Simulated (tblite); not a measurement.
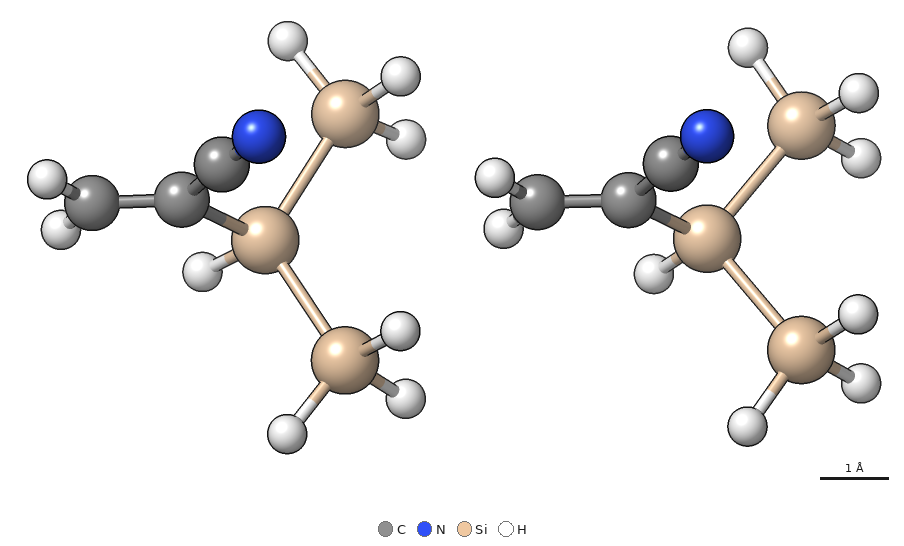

Two geometries of C3H9NSi3, drawn at one scale. One is the start of a relaxation, the other its converged end. The picture is a ball-and-stick view, seen at a tilt.

These are results of tblite 0.8.0, GFN2-xTB geometry optimisation, gas phase, not measurements. 

**Which of the two is the end point?**

The left one is the relaxed one. Over 54 geometry steps the energy falls by 21.9 kJ/mol. The largest moves after the best rigid fit, 0.29 Å, are those of H atoms. Largest moves by element: H 0.29 Å, Si 0.19 Å, C 0.10 Å, N 0.06 Å. Among the contacts that change: C–Si 1.831 → 1.912 Å, Si–Si 2.289 → 2.327 Å, C–C 1.437 → 1.404 Å, H–Si 1.491 → 1.465 Å. Among the angles between lasting bonds that change: Si–Si–Si 105.1° → 118.6°, C–Si–H 108.7° → 100.8°, C–Si–Si 112.0° → 107.1°. Cost: 1.9 s on 1 thread of Intel(R) Xeon(R) Processor @ 2.50GHz, with other jobs on the host.
